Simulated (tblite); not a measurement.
Geometry relaxation of C6H9Cl2NSi (part 4 of 4)

The same run, continued: C6H9Cl2NSi; GFN2-xTB geometry optimisation, gas phase (tblite 0.8.0). It belongs to a series of runs on one base structure; here: H on Si replaced by isopropenyl.

Geometry of the input (Å):
```
C  -0.2261  -1.1095  1.7913
C  -1.0716  -0.5089  0.9301
C  -2.5213  -0.6084  1.1733
Si -0.3565  0.4162  -0.5178
C  -0.2059  2.1493  -0.0883
N  -0.1166  3.2661  0.1723
C  1.2674  -0.3612  -0.9583
C  2.3081  0.6251  -1.4485
Cl 1.7465  1.4642  -2.9145
Cl 3.7351  -0.3527  -1.8726
H  0.8415  -1.0862  1.6897
H  -0.6406  -1.6587  2.6551
H  -2.8329  0.2757  1.7979
H  -2.8294  -1.5374  1.6909
H  -3.0436  -0.5612  0.1683
H  -1.3128  0.3142  -1.6358
H  1.6635  -1.0202  -0.1735
H  1.0462  -1.0484  -1.8317
H  2.5393  1.3513  -0.6352
```

Trajectory as extended XYZ, continued:
```
19
Properties=species:S:1:pos:R:3:forces:R:3 step=169 energy=-846.23317
C    -0.4622   -1.6266    1.6255   -0.0040  -0.0050  -0.0050
C    -1.0988   -0.6851    0.9392    0.0010   0.0050  -0.0090
C    -2.5187   -0.3159    1.2474    0.0050   0.0010   0.0020
Si   -0.3059    0.2871   -0.4745    0.0050  -0.0110   0.0000
C    -0.2191    2.0699    0.1004   -0.0050  -0.0080  -0.0120
N    -0.1768    3.1518    0.4744    0.0070   0.0050  -0.0080
C     1.5059   -0.2468   -0.7692   -0.0180  -0.0030   0.0090
C     2.2241    0.6910   -1.7002    0.0100  -0.0100   0.0080
Cl    1.4184    0.7507   -3.2813   -0.0020   0.0030  -0.0100
Cl    3.9236    0.1822   -1.9452   -0.0160  -0.0060  -0.0010
H     0.5565   -1.9066    1.4161   -0.0010   0.0030   0.0010
H    -0.9396   -2.1625    2.4317   -0.0050  -0.0060  -0.0050
H    -2.5728    0.7266    1.5576    0.0020   0.0070  -0.0050
H    -2.9290   -0.9384    2.0392    0.0150  -0.0020   0.0000
H    -3.1370   -0.4243    0.3578   -0.0010  -0.0010   0.0110
H    -1.1237    0.2683   -1.6896    0.0150   0.0010   0.0110
H     2.0580   -0.2720    0.1719   -0.0130   0.0060  -0.0030
H     1.5281   -1.2545   -1.1848    0.0140   0.0110  -0.0020
H     2.2591    1.7144   -1.3239   -0.0090   0.0100   0.0180
19
Properties=species:S:1:pos:R:3:forces:R:3 step=174 energy=-846.23411
C    -0.4686   -1.6529    1.5989    0.0000  -0.0100   0.0060
C    -1.0979   -0.6904    0.9356    0.0100  -0.0150   0.0090
C    -2.5033   -0.2931    1.2698    0.0100  -0.0050  -0.0030
Si   -0.3084    0.2739   -0.4819    0.0020   0.0070  -0.0050
C    -0.2513    2.0650    0.0674    0.0200   0.0290   0.0000
N    -0.2235    3.1549    0.4196    0.0010  -0.0150  -0.0080
C     1.5082   -0.2461   -0.7587    0.0160   0.0130  -0.0180
C     2.2256    0.6941   -1.6882   -0.0140   0.0220   0.0070
Cl    1.4347    0.7405   -3.2797    0.0120  -0.0070   0.0230
Cl    3.9311    0.2010   -1.9101   -0.0050  -0.0010  -0.0140
H     0.5405   -1.9487    1.3670    0.0040  -0.0010   0.0020
H    -0.9394   -2.1901    2.4079   -0.0180  -0.0050  -0.0030
H    -2.5259    0.7409    1.6090    0.0010   0.0180   0.0160
H    -2.9228   -0.9289    2.0449    0.0060  -0.0060   0.0310
H    -3.1321   -0.3571    0.3846   -0.0230  -0.0090  -0.0210
H    -1.1239    0.2413   -1.6959    0.0020  -0.0120  -0.0340
H     2.0544   -0.2601    0.1855   -0.0130   0.0120   0.0230
H     1.5498   -1.2549   -1.1680   -0.0130  -0.0150  -0.0140
H     2.2430    1.7198   -1.3153    0.0040  -0.0020   0.0030
19
Properties=species:S:1:pos:R:3:forces:R:3 step=179 energy=-846.23590
C    -0.4909   -1.7008    1.5650   -0.0090   0.0170  -0.0120
C    -1.0993   -0.7032    0.9343   -0.0040   0.0100  -0.0160
C    -2.4825   -0.2616    1.3066    0.0160  -0.0030   0.0340
Si   -0.3091    0.2541   -0.4892   -0.0100   0.0060  -0.0260
C    -0.2924    2.0585    0.0184    0.0270  -0.0060  -0.0210
N    -0.2874    3.1613    0.3280    0.0000   0.0120   0.0160
C     1.5195   -0.2380   -0.7461   -0.0210  -0.0120   0.0250
C     2.2322    0.7105   -1.6695    0.0130  -0.0220   0.0070
Cl    1.4562    0.7332   -3.2655   -0.0220   0.0280  -0.0220
Cl    3.9437    0.2342   -1.8818    0.0250  -0.0010   0.0060
H     0.5022   -2.0245    1.3032    0.0030  -0.0130   0.0140
H    -0.9646   -2.2369    2.3732   -0.0040  -0.0050  -0.0040
H    -2.4604    0.7678    1.6606    0.0050   0.0230  -0.0090
H    -2.9021   -0.8886    2.0895    0.0000  -0.0210  -0.0010
H    -3.1372   -0.2926    0.4378    0.0010  -0.0130   0.0030
H    -1.1037    0.1908   -1.7178    0.0010  -0.0200  -0.0030
H     2.0540   -0.2466    0.2058   -0.0140  -0.0030  -0.0120
H     1.5744   -1.2450   -1.1605    0.0040   0.0040   0.0210
H     2.2375    1.7367   -1.2993   -0.0100   0.0170   0.0000
19
Properties=species:S:1:pos:R:3:forces:R:3 step=184 energy=-846.23782
C    -0.5034   -1.7263    1.5517    0.0170   0.0100   0.0220
C    -1.0941   -0.7082    0.9374   -0.0030   0.0110  -0.0020
C    -2.4607   -0.2359    1.3314   -0.0240  -0.0100  -0.0230
Si   -0.3116    0.2307   -0.5033   -0.0160  -0.0140  -0.0080
C    -0.3071    2.0468   -0.0427    0.0020   0.0560   0.0200
N    -0.3165    3.1560    0.2447    0.0080  -0.0420  -0.0050
C     1.5195   -0.2509   -0.7465   -0.0010  -0.0060  -0.0110
C     2.2317    0.7262   -1.6394    0.0070  -0.0040  -0.0220
Cl    1.4508    0.8074   -3.2331   -0.0060   0.0050  -0.0050
Cl    3.9449    0.2644   -1.8714   -0.0100   0.0050   0.0130
H     0.4825   -2.0680    1.2846   -0.0110  -0.0140  -0.0190
H    -0.9806   -2.2599    2.3601   -0.0040   0.0190  -0.0100
H    -2.4127    0.8016    1.6602   -0.0150  -0.0190   0.0000
H    -2.8811   -0.8424    2.1306    0.0350   0.0070   0.0070
H    -3.1306   -0.2761    0.4737   -0.0030   0.0130   0.0130
H    -1.0978    0.1320   -1.7346   -0.0130  -0.0220  -0.0010
H     2.0460   -0.2807    0.2077    0.0030   0.0060   0.0280
H     1.5824   -1.2473   -1.1822    0.0090  -0.0180  -0.0080
H     2.2285    1.7398   -1.2363    0.0250   0.0170   0.0100
19
Properties=species:S:1:pos:R:3:forces:R:3 step=189 energy=-846.23951
C    -0.5157   -1.7430    1.5380   -0.0230   0.0020  -0.0070
C    -1.0936   -0.7126    0.9316    0.0020   0.0140   0.0030
C    -2.4422   -0.2141    1.3539    0.0040   0.0070   0.0150
Si   -0.3183    0.2043   -0.5257    0.0050   0.0220   0.0090
C    -0.3213    2.0318   -0.1016   -0.0210  -0.0620  -0.0170
N    -0.3331    3.1455    0.1649    0.0090   0.0210   0.0110
C     1.5201   -0.2595   -0.7487    0.0180   0.0010  -0.0010
C     2.2339    0.7439   -1.6120   -0.0100   0.0160   0.0240
Cl    1.4477    0.8764   -3.1989   -0.0040   0.0000  -0.0220
Cl    3.9457    0.2963   -1.8555    0.0310  -0.0280  -0.0070
H     0.4551   -2.1132    1.2554   -0.0020  -0.0020  -0.0170
H    -1.0010   -2.2651    2.3486    0.0200   0.0050   0.0180
H    -2.3699    0.8239    1.6751    0.0000   0.0050   0.0080
H    -2.8448   -0.8084    2.1705   -0.0090  -0.0020   0.0040
H    -3.1374   -0.2449    0.5175   -0.0070  -0.0170  -0.0150
H    -1.0996    0.0542   -1.7541   -0.0160   0.0040  -0.0120
H     2.0314   -0.3044    0.2138    0.0040   0.0110   0.0050
H     1.5998   -1.2462   -1.2030    0.0040  -0.0180  -0.0140
H     2.2333    1.7445   -1.1773   -0.0050   0.0200   0.0130
19
Properties=species:S:1:pos:R:3:forces:R:3 step=194 energy=-846.24052
C    -0.5251   -1.7530    1.5269    0.0320  -0.0040   0.0080
C    -1.0911   -0.7113    0.9293   -0.0120  -0.0110   0.0000
C    -2.4240   -0.1906    1.3733    0.0000  -0.0070   0.0080
Si   -0.3228    0.1807   -0.5475   -0.0110  -0.0190  -0.0130
C    -0.3555    2.0118   -0.1510    0.0030   0.0210   0.0150
N    -0.3779    3.1264    0.1128    0.0020  -0.0230  -0.0100
C     1.5226   -0.2699   -0.7551   -0.0190   0.0030   0.0120
C     2.2395    0.7569   -1.5863    0.0180  -0.0060  -0.0150
Cl    1.4534    0.9363   -3.1696    0.0050   0.0050  -0.0090
Cl    3.9515    0.3085   -1.8430   -0.0080  -0.0040   0.0000
H     0.4328   -2.1437    1.2267   -0.0090   0.0020  -0.0110
H    -1.0008   -2.2595    2.3528    0.0050  -0.0030   0.0050
H    -2.3294    0.8429    1.7011   -0.0050   0.0250  -0.0040
H    -2.8261   -0.7830    2.1918   -0.0070  -0.0020   0.0000
H    -3.1292   -0.2071    0.5446   -0.0130   0.0020  -0.0020
H    -1.1023   -0.0033   -1.7740    0.0070   0.0060   0.0040
H     2.0218   -0.3312    0.2128    0.0020  -0.0040   0.0030
H     1.6125   -1.2463   -1.2304    0.0060   0.0040   0.0000
H     2.2402    1.7444   -1.1227    0.0060   0.0160   0.0080
19
Properties=species:S:1:pos:R:3:forces:R:3 step=199 energy=-846.24100
C    -0.5255   -1.7564    1.5194   -0.0190  -0.0020  -0.0090
C    -1.0926   -0.7121    0.9270    0.0020  -0.0080   0.0050
C    -2.4186   -0.1843    1.3833   -0.0140  -0.0010  -0.0060
Si   -0.3272    0.1745   -0.5550    0.0030  -0.0100   0.0080
C    -0.3689    2.0068   -0.1677    0.0050   0.0110   0.0020
N    -0.3954    3.1236    0.0856    0.0000  -0.0010   0.0010
C     1.5210   -0.2694   -0.7525    0.0090  -0.0050  -0.0110
C     2.2452    0.7613   -1.5744   -0.0040  -0.0020   0.0030
Cl    1.4560    0.9683   -3.1537    0.0010   0.0050   0.0070
Cl    3.9502    0.2978   -1.8449    0.0020  -0.0030   0.0070
H     0.4237   -2.1547    1.2048    0.0180  -0.0040  -0.0030
H    -0.9979   -2.2627    2.3474    0.0140   0.0000   0.0120
H    -2.3224    0.8554    1.6923   -0.0010  -0.0010   0.0010
H    -2.8100   -0.7663    2.2141    0.0020   0.0060   0.0160
H    -3.1365   -0.2155    0.5657   -0.0060   0.0060  -0.0130
H    -1.0989   -0.0185   -1.7841   -0.0050   0.0010  -0.0070
H     2.0162   -0.3390    0.2172   -0.0090   0.0060  -0.0060
H     1.6141   -1.2425   -1.2344    0.0010   0.0020   0.0010
H     2.2578    1.7430   -1.0972    0.0010   0.0000  -0.0080
19
Properties=species:S:1:pos:R:3:forces:R:3 step=204 energy=-846.24134
C    -0.5178   -1.7457    1.5275    0.0130  -0.0030   0.0070
C    -1.0950   -0.7117    0.9272   -0.0020  -0.0020  -0.0040
C    -2.4287   -0.1943    1.3733   -0.0010   0.0020   0.0030
Si   -0.3290    0.1776   -0.5531   -0.0080   0.0100   0.0010
C    -0.3567    2.0085   -0.1544   -0.0050  -0.0110  -0.0100
N    -0.3776    3.1244    0.1026    0.0030   0.0100   0.0070
C     1.5168   -0.2718   -0.7576    0.0020   0.0060  -0.0040
C     2.2459    0.7583   -1.5759   -0.0030   0.0030  -0.0010
Cl    1.4523    0.9856   -3.1501    0.0010  -0.0060   0.0020
Cl    3.9452    0.2785   -1.8544    0.0020   0.0020   0.0000
H     0.4381   -2.1328    1.2170   -0.0020  -0.0050   0.0050
H    -0.9818   -2.2502    2.3614    0.0020  -0.0030  -0.0030
H    -2.3448    0.8507    1.6675   -0.0040   0.0020   0.0000
H    -2.8141   -0.7678    2.2133    0.0000   0.0040  -0.0050
H    -3.1432   -0.2453    0.5536   -0.0060   0.0000   0.0040
H    -1.1069   -0.0033   -1.7804    0.0030   0.0020  -0.0020
H     2.0122   -0.3454    0.2115   -0.0010  -0.0010  -0.0010
H     1.6050   -1.2440   -1.2420    0.0050   0.0010  -0.0040
H     2.2703    1.7379   -1.0946   -0.0010  -0.0120   0.0060
19
Properties=species:S:1:pos:R:3:forces:R:3 step=209 energy=-846.24147
C    -0.5116   -1.7367    1.5381   -0.0010  -0.0030  -0.0040
C    -1.0944   -0.7112    0.9283    0.0030   0.0050   0.0030
C    -2.4312   -0.1965    1.3686   -0.0010   0.0010   0.0000
Si   -0.3309    0.1755   -0.5553    0.0050  -0.0070  -0.0050
C    -0.3541    2.0065   -0.1581   -0.0030   0.0030   0.0020
N    -0.3702    3.1217    0.1029    0.0020  -0.0030  -0.0010
C     1.5134   -0.2790   -0.7659    0.0020  -0.0030   0.0010
C     2.2455    0.7595   -1.5702    0.0020  -0.0010   0.0000
Cl    1.4476    1.0135   -3.1380    0.0040  -0.0010   0.0010
Cl    3.9420    0.2760   -1.8611   -0.0030   0.0040   0.0000
H     0.4461   -2.1222    1.2314    0.0050  -0.0010   0.0010
H    -0.9738   -2.2389    2.3742   -0.0020   0.0030   0.0010
H    -2.3534    0.8519    1.6529   -0.0010  -0.0010  -0.0020
H    -2.8148   -0.7635    2.2135    0.0000  -0.0010   0.0000
H    -3.1452   -0.2590    0.5489   -0.0020   0.0000   0.0040
H    -1.1092   -0.0064   -1.7822   -0.0030   0.0030  -0.0010
H     2.0093   -0.3682    0.2016   -0.0020   0.0010   0.0000
H     1.5990   -1.2445   -1.2641   -0.0040   0.0010   0.0000
H     2.2761    1.7307   -1.0729    0.0000  -0.0010  -0.0010
```

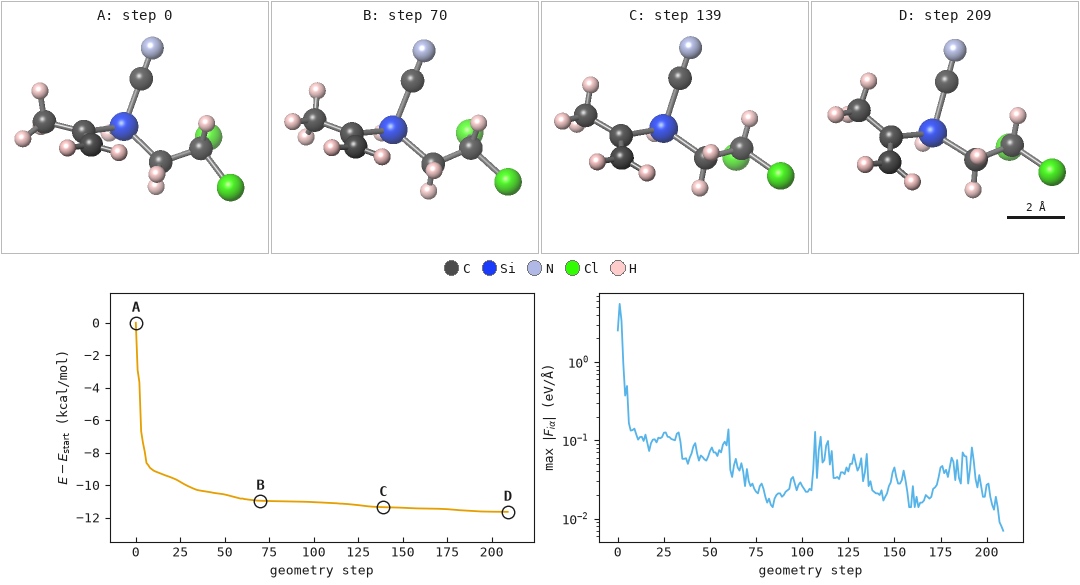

*Frames of the relaxation (ball-and-stick view, seen at a tilt) above the curves, on which the letters mark them (steps are counted from 0).*

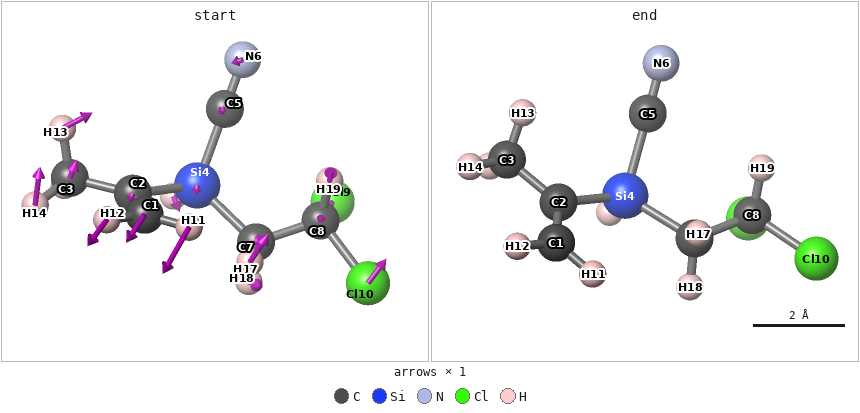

*Before (left) and after (right) the relaxation, at one scale (ball-and-stick view, seen at a tilt). The pink arrows give the displacements, at true length.*

H11 moves most after the best rigid fit: 1.24 Å. By element the largest moves are H 1.24 Å, C 0.78 Å, Cl 0.68 Å, N 0.28 Å, Si 0.23 Å. Among the contacts that change: Si4–C5 1.792 → 1.874 Å, Si4–C7 1.853 → 1.911 Å, C3–H13 1.126 → 1.089 Å, C2–Si4 1.861 → 1.890 Å. Among the angles that change: C5–Si4–C7 112.9° → 105.5°, C3–C2–Si4 122.7° → 115.5°, C7–C8–Cl10 105.7° → 111.2°. After 209 geometry steps the energy has fallen by 11.6 kcal/mol. Largest force component: 2.5 eV/Å at the start, 0.007 eV/Å at the end. (Atoms are counted from 1 in the order of the input.)

Summary:

- outcome: converged
- total energy: −846.2415 eV
- wall time: 4.3 s
- peak memory: 0.18 GiB

Hardware: one thread of Arm Neoverse N1. The host was shared with other jobs.
